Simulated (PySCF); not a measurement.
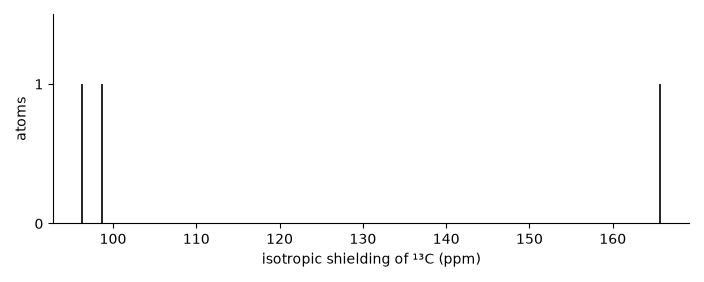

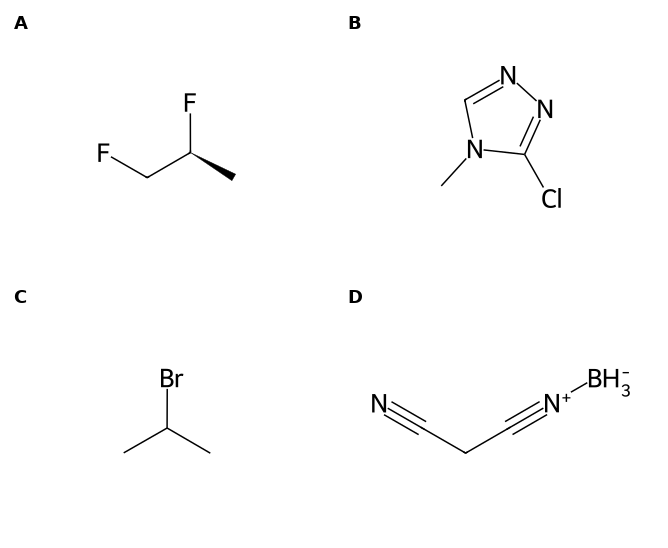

The sticks are computed shieldings of one of the molecules, for one fixed geometry (GFN2-xTB) with near-equal lines merged to their mean. Low shielding means a high chemical shift. Method: GIAO PBE0/pcSseg-1 NMR shielding, non-relativistic, gas phase (PySCF 2.14.0).

### Which molecule gives this pattern?

A, `C[C@H](F)CF`. Its 3 C atoms give lines at 96.3, 98.7, 165.7 ppm.

Time and hardware: 4 timed runs behind this (PBE0/pcSseg-1 NMR shielding; inputs of 11 atoms) took 7 to 18 s of wall time each, on one thread (processor not recorded).
